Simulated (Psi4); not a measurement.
# CH6ClNSi (charge +1): energy and gradient calculation

System: CH6ClNSi, charge +1, multiplicity 2.
Method: TPSSh/6-31G*, UKS (Psi4 1.11).

The run did not end well. The geometry is that of the parent species in another charge or spin state. The geometry comes from this level: PBE0-D4/def2-TZVP.

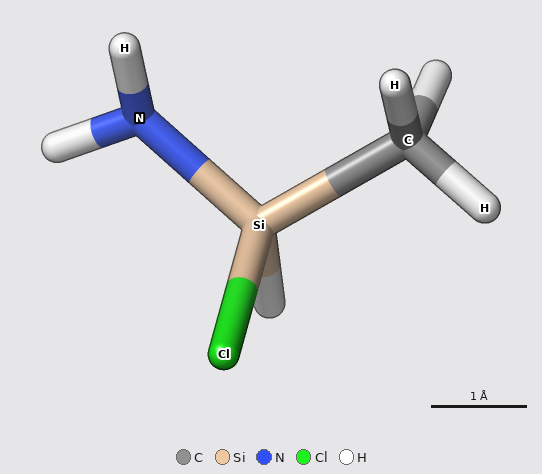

**Figure 1.** The input geometry (stick view, seen at a tilt).

## Input (ch6clnsi.in)
```
memory 2200 MB

molecule {
  1 2
  C     -1.74667386     1.81470400    -0.81182634
  Si    -0.10506877    -1.20488938    -0.13870590
  N      2.26918313    -0.71658415     1.98572421
  Cl     1.12419807    -2.63144363    -3.59199142
  H     -3.25032893     1.52973330    -2.19510587
  H     -2.56908267     2.58835787     0.91651717
  H     -0.42877886     3.20176297    -1.59001556
  H     -1.76972852    -3.19269229     0.91198183
  H      3.49126902     0.72300922     1.73401269
  H      3.14204763    -2.20852292     2.78507836
  units au
  symmetry c1
  no_reorient
  no_com
}

set globals {
  basis 6-31G*
  reference uks
  puream true
  e_convergence 1e-09
  d_convergence 1e-08
  scf_type pk
  dft_radial_points 99
  dft_spherical_points 590
  maxiter 100
}

result = gradient("tpssh")
```

Machine: 1 thread of Intel Xeon (Granite Rapids), 32 GiB of memory available, shared host.

Command:
```bash
psi4 ch6clnsi.in ch6clnsi.out -n 1
```

## What the program printed
```
Psi4 1.11 release

gradient() will perform analytic gradient computation.

   => Loading Basis Set <=

    Name: 6-31G*
    Role: ORBITAL
    Keyword: BASIS

         ---------------------------------------------------------
                                   SCF
                              UKS Reference
                        1 Threads,   2098 MiB Core
         ---------------------------------------------------------

  ==> Geometry <==

    Molecular point group: c1
    Full point group: C1

    Geometry (in Bohr), charge = 1, multiplicity = 2:

       Center              X                  Y                   Z               Mass
    ------------   -----------------  -----------------  -----------------  -----------------
         C           -1.746673860000     1.814704000000    -0.811826340000    12.000000000000
         SI          -0.105068770000    -1.204889380000    -0.138705900000    27.976926534650
         N            2.269183130000    -0.716584150000     1.985724210000    14.003074004430
         CL           1.124198070000    -2.631443630000    -3.591991420000    34.968852682000
         H           -3.250328930000     1.529733300000    -2.195105870000     1.007825032230
         H           -2.569082670000     2.588357870000     0.916517170000     1.007825032230
         H           -0.428778860000     3.201762970000    -1.590015560000     1.007825032230
         H           -1.769728520000    -3.192692290000     0.911981830000     1.007825032230
         H            3.491269020000     0.723009220000     1.734012690000     1.007825032230
         H            3.142047630000    -2.208522920000     2.785078360000     1.007825032230

  Running in c1 symmetry.

  Rotational constants: A =      0.19020  B =      0.07281  C =      0.05746 [cm^-1]
  Rotational constants: A =   5701.99077  B =   2182.92184  C =   1722.52538 [MHz]
  Nuclear repulsion =  222.145996778772087

  Charge       = 1
  Multiplicity = 2
  Electrons    = 49
  Nalpha       = 25
  Nbeta        = 24

  ==> Algorithm <==

  SCF Algorithm Type is PK.
  DIIS enabled.
  MOM disabled.
  Fractional occupation disabled.
  Guess Type is SAD.
  Energy threshold   = 1.00e-09
  Density threshold  = 1.00e-08
  Integral threshold = 1.00e-12

  ==> Primary Basis <==

  Basis Set: 6-31G*
    Blend: 6-31G*
    Number of shells: 40
    Number of basis functions: 76
    Number of Cartesian functions: 80
    Spherical Harmonics?: true
    Max angular momentum: 2

  ==> DFT Potential <==

   => LibXC <=

    Version 7.1.2

   => Composite Functional: TPSSH <=

    TPSSh Hyb-GGA Exchange-Correlation Functional

    Deriv               =              1
    GGA                 =           TRUE
    Meta                =           TRUE

    Exchange Hybrid     =           TRUE
    MP2 Hybrid          =          FALSE

   => Exchange Functionals <=

    0.9000   Tao, Perdew, Staroverov & Scuseria

   => Exact (HF) Exchange <=

    0.1000               HF

   => Correlation Functionals <=

    1.0000   Tao, Perdew, Staroverov & Scuseria

   => LibXC Density Thresholds  <==

    XC_HYB_MGGA_XC_TPSSH:  1.00E-15

   => Molecular Quadrature <=

    Radial Scheme          =       TREUTLER
    Pruning Scheme         =           NONE
    Nuclear Scheme         =       TREUTLER

    Blocking Scheme        =         OCTREE
    BS radius alpha        =              1
    Pruning alpha          =              1
    Radial Points          =             99
    Spherical Points       =            590
    Total Points           =         550694
    Total Blocks           =           3905
    Max Points             =            256
    Max Functions          =             74
    Weights Tolerance      =       1.00E-15

  ==> Integral Setup <==

  Using in-core PK algorithm.
   Calculation information:
      Number of atoms:                  10
      Number of AO shells:              40
      Number of primitives:            108
      Number of atomic orbitals:        80
      Number of basis functions:        76

      Integral cutoff                 1.00e-12
      Number of threads:                 1

  Performing in-core PK
  Using 8564402 doubles for integral storage.
  We computed 307357 shell quartets total.
  Whereas there are 336610 unique shell quartets.

  ==> DiskJK: Disk-Based J/K Matrices <==

    J tasked:                  Yes
    K tasked:                  Yes
    wK tasked:                  No
    Memory [MiB]:              254
    Schwarz Cutoff:          1E-12

  Cached 50.0% of DFT collocation blocks in 1.225 [GiB].

  Minimum eigenvalue in the overlap matrix is 1.1174451136E-02.
  Reciprocal condition number of the overlap matrix is 2.3189719245E-03.
    Using symmetric orthogonalization.

  ==> Pre-Iterations <==

  SCF Guess: Superposition of Atomic Densities via on-the-fly atomic UHF (no occupation information).

   -------------------------
    Irrep   Nso     Nmo
   -------------------------
     A         76      76
   -------------------------
    Total      76      76
   -------------------------

  ==> Iterations <==

                        Total Energy        Delta E     RMS |[F,P]|

   @UKS iter SAD:  -845.79255709334348   -8.45793e+02   0.00000e+00
   @UKS iter   1:  -845.42766234037049    3.64895e-01   1.21775e-02 ADIIS/DIIS
   @UKS iter   2:  -844.15804070697334    1.26962e+00   2.14292e-02 ADIIS/DIIS
   @UKS iter   3:  -845.78653766327841   -1.62850e+00   4.69363e-03 ADIIS/DIIS
   @UKS iter   4:  -845.74817226712321    3.83654e-02   6.28378e-03 ADIIS/DIIS
   @UKS iter   5:  -845.85127223417771   -1.03100e-01   3.06330e-03 ADIIS/DIIS
   @UKS iter   6:  -845.88274319936022   -3.14710e-02   1.17207e-03 ADIIS/DIIS
   @UKS iter   7:  -845.88789875394195   -5.15555e-03   2.48656e-04 ADIIS/DIIS
   @UKS iter   8:  -845.88810974505407   -2.10991e-04   6.36611e-05 DIIS
   @UKS iter   9:  -845.88809470958245    1.50355e-05   1.02670e-04 ADIIS/DIIS
[... 81 lines of further cycles ...]
   @UKS iter  91:  -845.88814883286375    1.01613e-06   4.79048e-05 DIIS
   @UKS iter  92:  -845.88815519878483   -6.36592e-06   2.77754e-05 DIIS
   @UKS iter  93:  -845.88813255036291    2.26484e-05   5.45773e-05 DIIS
   @UKS iter  94:  -845.88815124973371   -1.86994e-05   7.54576e-05 DIIS
   @UKS iter  95:  -845.88814188361164    9.36612e-06   7.38856e-05 DIIS
   @UKS iter  96:  -845.88814092331836    9.60293e-07   7.37668e-05 DIIS
   @UKS iter  97:  -845.88814188965887   -9.66341e-07   6.83560e-05 DIIS
   @UKS iter  98:  -845.88814205052870   -1.60870e-07   6.36594e-05 DIIS
   @UKS iter  99:  -845.88814510764360   -3.05711e-06   5.40054e-05 DIIS
   @UKS iter 100:  -845.88815291696017   -7.80932e-06   5.47513e-05 DIIS

PsiException: Could not converge SCF iterations in 100 iterations.

  Failed to converge.

psi4.driver.p4util.exceptions.SCFConvergenceError: Could not converge SCF iterations in 100 iterations.

Printing out the relevant lines from the Psithon --> Python processed input file:
    core.set_global_option("D_CONVERGENCE", 1e-08)
    core.set_global_option("SCF_TYPE", "pk")
    core.set_global_option("DFT_RADIAL_POINTS", 99)
    core.set_global_option("DFT_SPHERICAL_POINTS", 590)
    core.set_global_option("MAXITER", 100)
--> result = gradient("tpssh")

!-------------------------------------------------------!
!                                                       !
!  Could not converge SCF iterations in 100 iterations. !
!                                                       !
!-------------------------------------------------------!

    Psi4 run time: 0:05:44.43
```

## What the run reported

```csv
quantity,value
outcome,not converged
wall time,5.8 min
peak memory,1.6 GiB
```

The run did not converge: “Could not converge SCF iterations in 100 iterations.” Its last values are not results.
